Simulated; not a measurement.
**CuI3 (ReO3 type): the equilibrium volume**

Aim: the volume at which the pressure of CuI3 (ReO3 type) vanishes. This structure was made by substitution into a known type, so it needn't be the compound's stable form.

Program: an electronic-structure code. Level of theory: DFT PBE+U (U_eff = 4 eV on Cu 3d), scalar-relativistic, plane waves, PAW. These are calculated values, not measurements.

### 1 The structure to begin with

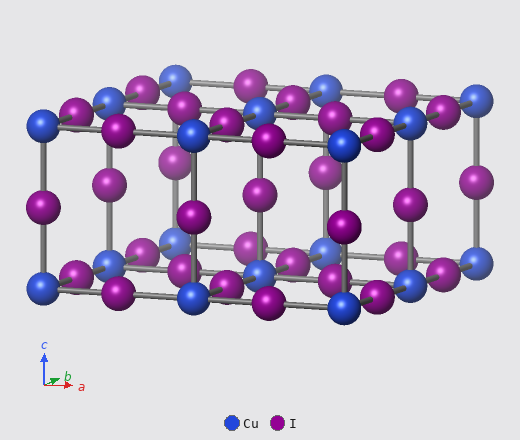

Start, viewed slightly off an axis; copper blue, iodine purple. 2×2×1 cells are drawn. Atoms on the faces are drawn again on the opposite ones.

As a file:

```
Cu I
1.0
     5.48000    0.00000    0.00000
     0.00000    5.48000    0.00000
     0.00000    0.00000    5.48000
Cu I
1 3
Direct
  0.00000 0.00000 0.00000
  0.50000 0.00000 0.00000
  0.00000 0.00000 0.50000
  0.00000 0.50000 0.00000
```

Starting moments: Cu 2.00 μB.

### 2 Seeding the open shells on a coarse mesh

Contents of input.yaml:

```yaml
crystal:
  lattice:
    - [5.48, 0.0, 0.0]
    - [0.0, 5.48, 0.0]
    - [0.0, 0.0, 5.48]
  atoms:
    - { symbol: Cu, position: [0.0, 0.0, 0.0], spin: 2.0 }
    - { symbol: I, position: [0.5, 0.0, 0.0] }
    - { symbol: I, position: [0.0, 0.0, 0.5] }
    - { symbol: I, position: [0.0, 0.5, 0.0] }
basis:
  ecutwfc: 420
  ecutrho_ratio: 4
kpoints:
  mp_grid: { grid: [3, 3, 3] }
hamiltonian:
  xc: pbe
  hubbard: { sites: [{ species: Cu, l: d, u_eff: 4.0 }] }
scf:
  occupations: { method: gaussian, width: 0.05 }
output:
  forces: true
  stress: true
  eigenvalues: true
  populations: true
  hubbard: { sites: [{ species: Cu, l: d }] }
magnetization:
  spin_polarized: true
```

Standard output:

```text
Warning: RAYON_NUM_THREADS=2 ignored (pool sized by the plan → 2); use --threads N
Cu: projections on atomic orbitals take those of the free atom [Ne] 3s2 3p6 3d10 4s1, of charge +0.00 (hamiltonian.pseudopotentials.projection_atoms); the dataset's partial waves leave at most 2.0e-6 of an orbital's norm unspanned inside its sphere
I: projections on atomic orbitals take those of the free atom [Kr] 4d10 5s2 5p5, of charge +0.00 (hamiltonian.pseudopotentials.projection_atoms); the dataset's partial waves leave at most 9.4e-6 of an orbital's norm unspanned inside its sphere
Engine: dft, x86_64-unknown-linux-gnu
Pseudopotentials: kind: paw
Pseudopotential: Cu, paw, valence charge 19, recommended cutoff 420 eV (normal), Cu.paw
Pseudopotential: I, paw, valence charge 17, recommended cutoff 420 eV (normal), I.paw
Functional definition: PBE
  parameter kappa = 0.804
  parameter beta = 0.06672455060314922
  exchange = pbe_x(kappa = kappa, mu = beta*pi^2/3)
  correlation = pbe_c(beta = beta)
Crystal: 4 atoms, lattice volume = 164.567 Å³
Basis set: ecut = 420 eV, 3191 PW (Γ), exchange–correlation on 80×80×80 points (8 copies of the dense FFT grid, shifted against one another)
Bands: 44, of which v1, the nominal top of the filled ones, is band 35 counted from 1 (34 counted from 0)
Symmetry: 48 space group operations
Space group: Pm-3m (ITA 221), of the structure as read, at distance tolerance 5.5e-5 Å
Magnetic group: BNS 221.92 (UNI 1594), of the structure as read, at distance tolerance 5.5e-5 Å
k-points: 4 of 27
Non-local potential: Cu, projectors of the file, l = 0: 3, l = 1: 2, l = 2: 3, l = 3: 1
Non-local potential: I, projectors of the file, l = 0: 2, l = 1: 2, l = 2: 2, l = 3: 2
PAW form: soft (Blöchl's): semilocal exchange-correlation on the pseudo side does not see the compensation charge
PAW one-centre angular grid: Cu, 590 points (default); XC on 64 Gauss nodes
PAW one-centre angular grid: I, 590 points (default); XC on 64 Gauss nodes
Initial density: superposition of atomic densities (chi_scale 0.1, normalization cell, long waves kept (reshape's long-wave potential 0.01 eV rms))
Starting moments: Σ|m| = 2 μB on 1 of 4 sites
Initial wavefunctions: pseudopotential atomic-orbital guess
Functional: x = pbe(κ = 0.804, μ = 0.2195149727645171), c = pbe(β = 0.06672455060314922)
```

Run time: 9 min. Hardware: 2 threads of an x86-64 CPU, shared host.

The run was stopped at its time limit, so none of its numbers is used.

### 3 A second try, with weaker mixing

input.yaml, as its differences from that of step 2:

```diff
@@ -14,3 +14,3 @@
 kpoints:
-  mp_grid: { grid: [3, 3, 3] }
+  mp_grid: { grid: [4, 4, 4] }
 hamiltonian:
@@ -20,2 +20,3 @@
   occupations: { method: gaussian, width: 0.05 }
+  mixing: { beta: 0.1 }
 output:
```

Standard output (excerpt; [...] marks lines left out):

```text
Warning: RAYON_NUM_THREADS=2 ignored (pool sized by the plan → 2); use --threads N
Cu: projections on atomic orbitals take those of the free atom [Ne] 3s2 3p6 3d10 4s1, of charge +0.00 (hamiltonian.pseudopotentials.projection_atoms); the dataset's partial waves leave at most 2.0e-6 of an orbital's norm unspanned inside its sphere
I: projections on atomic orbitals take those of the free atom [Kr] 4d10 5s2 5p5, of charge +0.00 (hamiltonian.pseudopotentials.projection_atoms); the dataset's partial waves leave at most 9.4e-6 of an orbital's norm unspanned inside its sphere
[...]
Pseudopotentials: kind: paw
Pseudopotential: Cu, paw, valence charge 19, recommended cutoff 420 eV (normal), Cu.paw
Pseudopotential: I, paw, valence charge 17, recommended cutoff 420 eV (normal), I.paw
Functional definition: PBE
[...]
Crystal: 4 atoms, lattice volume = 164.567 Å³
[...]
        0.101983       0.000000       0.000000
        0.000000       0.101983       0.000000
        0.000000       0.000000       0.101983
  P = ⅓ Tr σ = 0.1020 GPa (1.020 kbar)
--- Band table (eV; the first three rows and the last of 20) ---
[...]
Occupation matrices written to <dir>
--- Löwdin populations: 4 sites ---
  site symbol       q [e]    m [muB]
     0     Cu     18.4440     0.0977
     1      I     17.1193     0.3515
     2      I     17.1193     0.3515
     3      I     17.1193     0.3515
  spilling = 0.002831 (of n_electrons = 70.000000)
--- Occupation matrices: 1 shell (run DFT+U table (all-electron-ortho-atomic); ε = 1.50e-4) ---
  Cu0 d_3D: site group Oh (m-3m)
  Cu0 d_3D up     Tr n = 4.9449  λ = 0.975 0.975 0.998 0.998 0.998  [2× z2 0.50 (Eg 1.00) Eg(1.00) | 3× xz 0.33 (T2g 1.00) T2g(1.00)]
  Cu0 d_3D dn     Tr n = 4.8413  λ = 0.924 0.924 0.998 0.998 0.998  [2× z2 0.50 (Eg 1.00) Eg(1.00) | 3× xz 0.33 (T2g 1.00) T2g(1.00)]
  Tr n, λ and their labels are of the run-group-symmetrised matrices; stabiliser: 48 of 96 elements of G0×{1,Θ} (closed), max defect 3.2e-15 at τ = 3.2e-5
```

Run time: 4.1 min. Hardware: 2 threads of an x86-64 CPU, shared host; peak memory 0.6 GiB.

Result: volume 41.142 Å³/atom, pressure 0.10 GPa, metallic, moments in the atoms' spheres Cu 0.14; I 0.21 μB.

### 4 The same volume on the fine mesh

input.yaml, as its differences from that of step 3:

```diff
@@ -6,3 +6,3 @@
   atoms:
-    - { symbol: Cu, position: [0.0, 0.0, 0.0], spin: 2.0 }
+    - { symbol: Cu, position: [0.0, 0.0, 0.0], spin: 0.16 }
     - { symbol: I, position: [0.5, 0.0, 0.0] }
@@ -14,3 +14,3 @@
 kpoints:
-  mp_grid: { grid: [4, 4, 4] }
+  mp_grid: { grid: [6, 6, 6] }
 hamiltonian:
@@ -20,3 +20,3 @@
   occupations: { method: gaussian, width: 0.05 }
-  mixing: { beta: 0.1 }
+  lower_state_search: "off"
 output:
@@ -29 +29,7 @@
   spin_polarized: true
+checkpoint:
+  read: start.run
+  write: ck
+  compress: false
+  write_wavefunctions: false
+  write_every: 100000
```

start.run is the folder with the converged state of an earlier run on this cell.

Standard output (excerpt; [...] marks lines left out):

```text
Warning: checkpoint.read: spin seed differs: saved a5efe1cd52e0…, current dd29917eaf72…; the loaded state replaces the seed-built initial guess (but the starting_ns of a DFT+U solve that opens without the state's occupation matrices), so the run may converge into the producing seed's [...]
Warning: RAYON_NUM_THREADS=2 ignored (pool sized by the plan → 2); use --threads N
Cu: projections on atomic orbitals take those of the free atom [Ne] 3s2 3p6 3d10 4s1, of charge +0.00 (hamiltonian.pseudopotentials.projection_atoms); the dataset's partial waves leave at most 2.0e-6 of an orbital's norm unspanned inside its sphere
I: projections on atomic orbitals take those of the free atom [Kr] 4d10 5s2 5p5, of charge +0.00 (hamiltonian.pseudopotentials.projection_atoms); the dataset's partial waves leave at most 9.4e-6 of an orbital's norm unspanned inside its sphere
[...]
Pseudopotentials: kind: paw
Pseudopotential: Cu, paw, valence charge 19, recommended cutoff 420 eV (normal), Cu.paw
Pseudopotential: I, paw, valence charge 17, recommended cutoff 420 eV (normal), I.paw
Functional definition: PBE
[...]
Crystal: 4 atoms, lattice volume = 164.567 Å³
[...]
WARN: the starting moments were not kept: the SCF closed with an absolute magnetisation of 2.5e-5 μB, where they sum to 0.16 μB in size (1 site). That is at most 0.1 of that sum. Measured as dr2_m measures the in/out step, that magnetisation stands 3.2e-11 eV from none, at or under the [...]
--- Forces (eV/Å), atoms counted from 1 ---
  atom   1  Cu    -0.00000000     0.00000000    -0.00000000
  atom   2  I      0.00000000    -0.00000000    -0.00000000
  atom   3  I      0.00000000    -0.00000000     0.00000000
  atom   4  I      0.00000000     0.00000000    -0.00000000
[...]
--- Stress (GPa, compression-positive) ---
       -0.191384      -0.000000      -0.000000
        0.000000      -0.191384       0.000000
        0.000000       0.000000      -0.191384
  P = ⅓ Tr σ = -0.1914 GPa (-1.914 kbar)
--- Band table (eV; the first three rows and the last of 40) ---
[...]
Occupation matrices written to <dir>
--- Löwdin populations: 4 sites ---
  site symbol       q [e]    m [muB]
     0     Cu     18.4450     0.0000
     1      I     17.1189    -0.0000
     2      I     17.1189    -0.0000
     3      I     17.1189    -0.0000
  spilling = 0.002832 (of n_electrons = 70.000000)
--- Occupation matrices: 1 shell (run DFT+U table (all-electron-ortho-atomic); ε = 1.16e-4) ---
  Cu0 d_3D: site group Oh (m-3m)
  Cu0 d_3D up     Tr n = 4.8913  λ = 0.948 0.948 0.998 0.998 0.998  [2× z2 0.50 (Eg 1.00) Eg(1.00) | 3× xz 0.33 (T2g 1.00) T2g(1.00)]
  Cu0 d_3D dn     Tr n = 4.8913  λ = 0.948 0.948 0.998 0.998 0.998  [2× z2 0.50 (Eg 1.00) Eg(1.00) | 3× xz 0.33 (T2g 1.00) T2g(1.00)]
  Tr n, λ and their labels are of the run-group-symmetrised matrices; stabiliser: 96 of 96 elements of G0×{1,Θ} (closed), max defect 8.0e-7 at τ = 2.5e-5
```

Run time: 11 s. Hardware: 2 threads of an x86-64 CPU, shared host; peak memory 0.67 GiB.

This gives: volume 41.142 Å³/atom, pressure -0.19 GPa, metallic, no moment left.

### 5 Next volume: 41.089 Å³/atom

Contents of input.yaml:

```yaml
crystal:
  lattice:
    - [5.4776683789, 0.0, 0.0]
    - [0.0, 5.4776683789, 0.0]
    - [0.0, 0.0, 5.4776683789]
  atoms:
    - { symbol: Cu, position: [0.0, 0.0, 0.0], spin: 0.05 }
    - { symbol: I, position: [0.5, 0.0, 0.0] }
    - { symbol: I, position: [0.0, 0.0, 0.5] }
    - { symbol: I, position: [0.0, 0.5, 0.0] }
basis:
  ecutwfc: 420
  ecutrho_ratio: 4
kpoints:
  mp_grid: { grid: [6, 6, 6] }
hamiltonian:
  xc: pbe
  hubbard:
    sites:
      - { species: Cu, l: d, u_eff: 4.0, starting_ns: start.occupation_matrices }
    ns_hold: { iters: 6 }
scf:
  occupations: { method: gaussian, width: 0.05 }
  lower_state_search: "off"
output:
  forces: true
  stress: true
  eigenvalues: true
  populations: true
  hubbard: { sites: [{ species: Cu, l: d }] }
magnetization:
  spin_polarized: true
```

The open shells start from the occupation matrices of the run at the neighbouring geometry (file start.occupation_matrices).

Standard output (excerpt; [...] marks lines left out):

```text
Warning: RAYON_NUM_THREADS=2 ignored (pool sized by the plan → 2); use --threads N
Cu: projections on atomic orbitals take those of the free atom [Ne] 3s2 3p6 3d10 4s1, of charge +0.00 (hamiltonian.pseudopotentials.projection_atoms); the dataset's partial waves leave at most 2.0e-6 of an orbital's norm unspanned inside its sphere
I: projections on atomic orbitals take those of the free atom [Kr] 4d10 5s2 5p5, of charge +0.00 (hamiltonian.pseudopotentials.projection_atoms); the dataset's partial waves leave at most 9.4e-6 of an orbital's norm unspanned inside its sphere
hamiltonian.hubbard.sites[].starting_ns: atoms 0 take their starting occupation matrices from start.occupation_matrices, whose run converged (SHA-256 )
[...]
Pseudopotentials: kind: paw
Pseudopotential: Cu, paw, valence charge 19, recommended cutoff 420 eV (normal), Cu.paw
Pseudopotential: I, paw, valence charge 17, recommended cutoff 420 eV (normal), I.paw
Functional definition: PBE
[...]
Crystal: 4 atoms, lattice volume = 164.357 Å³
[...]
WARN: the starting moments were not kept: the SCF closed with an absolute magnetisation of 3.1e-5 μB, where they sum to 0.05 μB in size (1 site). That is at most 0.1 of that sum. Measured as dr2_m measures the in/out step, that magnetisation stands 5.8e-11 eV from none, at or under the [...]
        0.000000       0.000000      -0.162059
  P = ⅓ Tr σ = -0.1621 GPa (-1.621 kbar)
--- Band table (eV; the first three rows and the last of 40) ---
[...]
Occupation matrices written to <dir>
--- Löwdin populations: 4 sites ---
  site symbol       q [e]    m [muB]
     0     Cu     18.4448     0.0000
     1      I     17.1189    -0.0000
     2      I     17.1189    -0.0000
     3      I     17.1189    -0.0000
  spilling = 0.002837 (of n_electrons = 70.000000)
--- Occupation matrices: 1 shell (run DFT+U table (all-electron-ortho-atomic); ε = 4.00e-5) ---
  Cu0 d_3D: site group Oh (m-3m)
  Cu0 d_3D up     Tr n = 4.8913  λ = 0.948 0.948 0.998 0.998 0.998  [2× z2 0.50 (Eg 1.00) Eg(1.00) | 3× xz 0.33 (T2g 1.00) T2g(1.00)]
  Cu0 d_3D dn     Tr n = 4.8913  λ = 0.948 0.948 0.998 0.998 0.998  [2× z2 0.50 (Eg 1.00) Eg(1.00) | 3× xz 0.33 (T2g 1.00) T2g(1.00)]
  specified occupation → Cu0 d_3D up: matrix, ‖Δ‖_F = 0.0001, Tr Δ = +0.0001, displaced = 0.0000, d_λ = 0.0001; orbital distance = 0.0000
  specified occupation → Cu0 d_3D dn: matrix, ‖Δ‖_F = 0.0001, Tr Δ = +0.0001, displaced = 0.0000, d_λ = 0.0001; orbital distance = 0.0000
  Tr n, λ and their labels are of the run-group-symmetrised matrices; stabiliser: 96 of 96 elements of G0×{1,Θ} (closed), max defect 9.0e-7 at τ = 8.5e-6
```

Run time: 13 s. Hardware: 2 threads of an x86-64 CPU, shared host; peak memory 0.67 GiB.

Result: volume 41.089 Å³/atom, pressure -0.16 GPa, a metal on this mesh, no moment left.

### 6 Stepping to 40.806 Å³/atom

input.yaml, as its differences from that of step 5:

```diff
@@ -2,5 +2,5 @@
   lattice:
-    - [5.4776683789, 0.0, 0.0]
-    - [0.0, 5.4776683789, 0.0]
-    - [0.0, 0.0, 5.4776683789]
+    - [5.4650365319, 0.0, 0.0]
+    - [0.0, 5.4650365319, 0.0]
+    - [0.0, 0.0, 5.4650365319]
   atoms:
```

The open shells start from the occupation matrices of the run at the neighbouring geometry (file start.occupation_matrices).

Standard output (excerpt; [...] marks lines left out):

```text
Warning: RAYON_NUM_THREADS=2 ignored (pool sized by the plan → 2); use --threads N
Cu: projections on atomic orbitals take those of the free atom [Ne] 3s2 3p6 3d10 4s1, of charge +0.00 (hamiltonian.pseudopotentials.projection_atoms); the dataset's partial waves leave at most 2.0e-6 of an orbital's norm unspanned inside its sphere
I: projections on atomic orbitals take those of the free atom [Kr] 4d10 5s2 5p5, of charge +0.00 (hamiltonian.pseudopotentials.projection_atoms); the dataset's partial waves leave at most 9.4e-6 of an orbital's norm unspanned inside its sphere
hamiltonian.hubbard.sites[].starting_ns: atoms 0 take their starting occupation matrices from start.occupation_matrices, whose run converged (SHA-256 )
[...]
Pseudopotentials: kind: paw
Pseudopotential: Cu, paw, valence charge 19, recommended cutoff 420 eV (normal), Cu.paw
Pseudopotential: I, paw, valence charge 17, recommended cutoff 420 eV (normal), I.paw
Functional definition: PBE
[...]
Crystal: 4 atoms, lattice volume = 163.222 Å³
[...]
WARN: the starting moments were not kept: the SCF closed with an absolute magnetisation of 2.1e-5 μB, where they sum to 0.05 μB in size (1 site). That is at most 0.1 of that sum. Measured as dr2_m measures the in/out step, that magnetisation stands 2.8e-11 eV from none, at or under the [...]
        0.000000       0.000000       0.000548
  P = ⅓ Tr σ = 0.0005 GPa (0.005 kbar)
--- Band table (eV; the first three rows and the last of 40) ---
[...]
Occupation matrices written to <dir>
--- Löwdin populations: 4 sites ---
  site symbol       q [e]    m [muB]
     0     Cu     18.4439     0.0000
     1      I     17.1185    -0.0000
     2      I     17.1185    -0.0000
     3      I     17.1185    -0.0000
  spilling = 0.002867 (of n_electrons = 70.000000)
--- Occupation matrices: 1 shell (run DFT+U table (all-electron-ortho-atomic); ε = 5.29e-6) ---
  Cu0 d_3D: site group Oh (m-3m)
  Cu0 d_3D up     Tr n = 4.8908  λ = 0.948 0.948 0.998 0.998 0.998  [2× z2 0.50 (Eg 1.00) Eg(1.00) | 3× xz 0.33 (T2g 1.00) T2g(1.00)]
  Cu0 d_3D dn     Tr n = 4.8908  λ = 0.948 0.948 0.998 0.998 0.998  [2× z2 0.50 (Eg 1.00) Eg(1.00) | 3× xz 0.33 (T2g 1.00) T2g(1.00)]
  specified occupation → Cu0 d_3D up: matrix, ‖Δ‖_F = 0.0003, Tr Δ = +0.0005, displaced = 0.0002, d_λ = 0.0003; orbital distance = 0.0000
  specified occupation → Cu0 d_3D dn: matrix, ‖Δ‖_F = 0.0003, Tr Δ = +0.0005, displaced = 0.0002, d_λ = 0.0003; orbital distance = 0.0000
  Tr n, λ and their labels are of the run-group-symmetrised matrices; stabiliser: 96 of 96 elements of G0×{1,Θ} (closed), max defect 5.0e-7 at τ = 1.1e-6
```

Wall time 13 s (2 threads of an x86-64 CPU, shared host); peak memory 0.65 GiB.

Read off: volume 40.806 Å³/atom, pressure 0.00 GPa, a metal on this mesh, no moment left.

### 7 The way to zero pressure

```csv
step,level,mesh,relaxed,volume (Å³/atom),pressure (GPa)
3,PBE+U,4×4×4,nothing,41.142,0.10
4,PBE+U,6×6×6,nothing,41.142,-0.19
5,PBE+U,6×6×6,nothing,41.089,-0.16
6,PBE+U,6×6×6,nothing,40.806,0.00
```

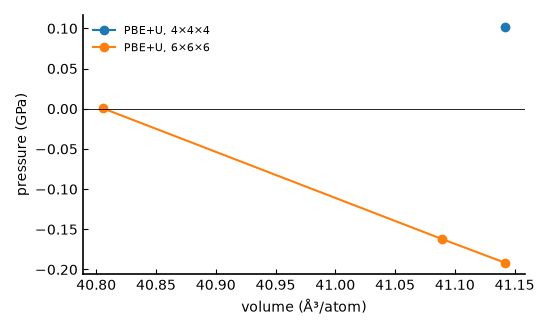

Pressure against volume, run by run.

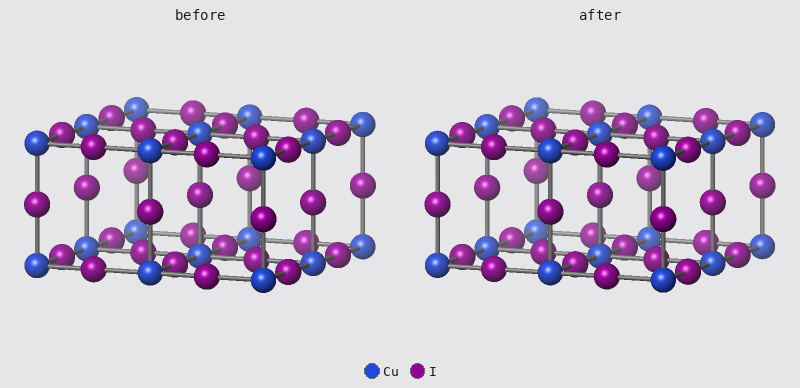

The structure before (left) and after (right), at one scale.

The cell before and after:

| cell as typed | before | after | change |
| --- | --- | --- | --- |
| a (Å) | 5.480 | 5.465 | -0.3 % |
| b (Å) | 5.480 | 5.465 | -0.3 % |
| c (Å) | 5.480 | 5.465 | -0.3 % |
| volume (Å³/atom) | 41.142 | 40.806 | -0.8 % |
| shortest distance (Å) | 2.740 | 2.733 | -0.3 % |
| space group | Pm-3m | Pm-3m | same |

### 8 Results

```
         quantity                                                                      value
           volume                                                             40.806 Å³/atom
         pressure                                                                   0.00 GPa
conventional cell  a = 5.465 Å, b = 5.465 Å, c = 5.465 Å, α = 90.00°, β = 90.00°, γ = 90.00°
  gap on the mesh                                                               none (metal)
```

**Reading.** Over the 5 runs shown the cell moved from 41.14 to 40.81 Å³/atom, a change of -0.8 %, where the pressure is zero within 0.01 GPa. The starting moments of this run died out; other starts can end magnetic.
